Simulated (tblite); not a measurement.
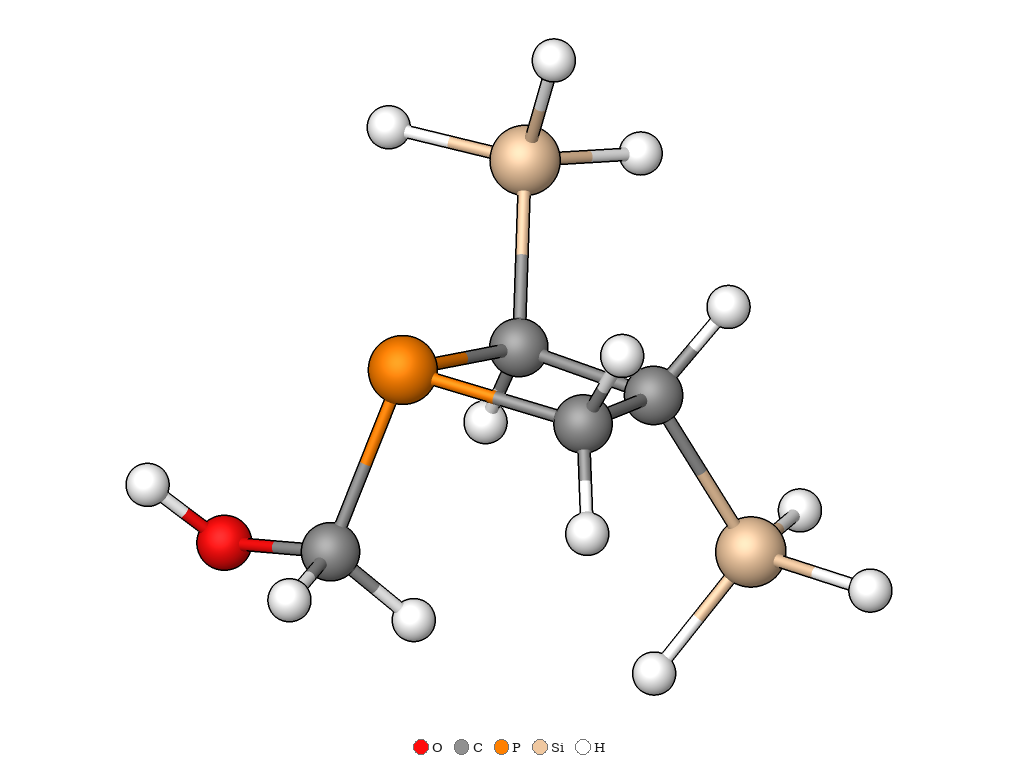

Source: calculation with tblite.

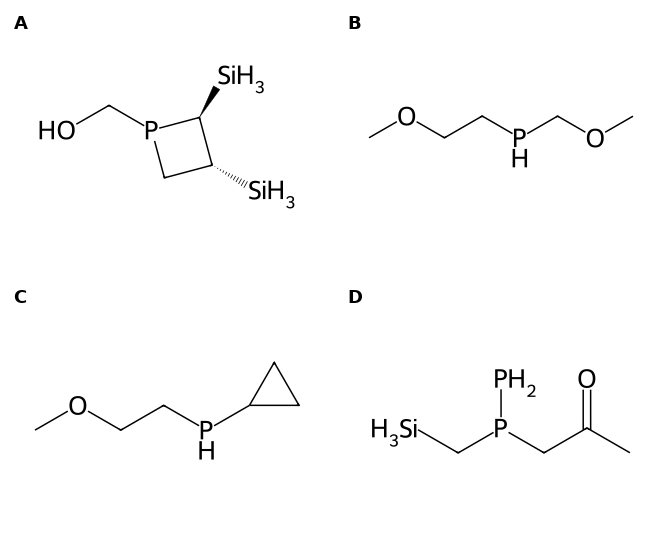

> The first picture shows one of the molecules drawn in the second. Which?

A, `OCP1C[C@@H]([SiH3])[C@@H]1[SiH3]`.

Cost: 4 timed runs behind this (inputs of 20 to 21 atoms) took 0.78 to 1.1 s of wall time each, on one thread of AMD EPYC 9R14 or Intel Xeon Platinum 8488C. The hosts were shared, so the times are rough.
